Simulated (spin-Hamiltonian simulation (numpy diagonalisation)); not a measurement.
# Cu²⁺: resonance fields against angle

Each point is a computed resonance of Cu²⁺ in a compressed octahedron at 34 GHz for one direction of the field in the zy plane; larger points absorb more strongly. Spin S = 1/2; g⊥ = 2.2170 and g∥ = 2.0160; A(⁶³Cu) = −37.7, 5.80 and 329 MHz along x, y and z.

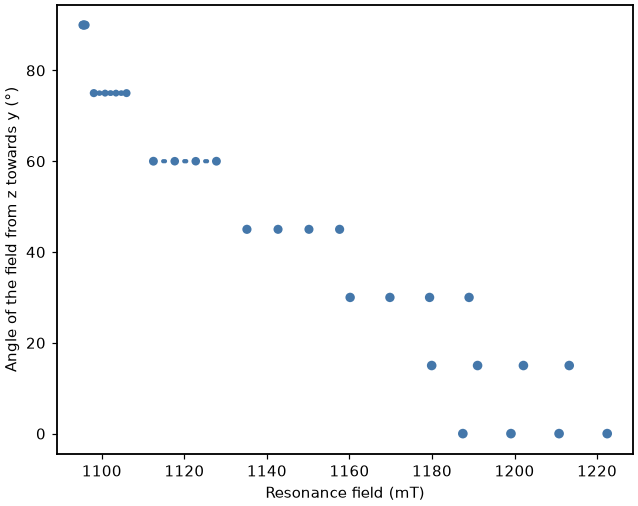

The ⁶³Cu nucleus, with spin 3/2, splits the resonance into four; weaker points in between are transitions in which the nuclear spin turns as well. With the field along z the lines run from 1187.5 to 1222.5 mT, so |A| = g μ_B ΔB/h = 329 MHz for a mean step of 11.66 mT. With the field along y the lines run from 1095.4 to 1096.0 mT, so |A| = g μ_B ΔB/h = 5.79 MHz for a mean step of 0.19 mT.
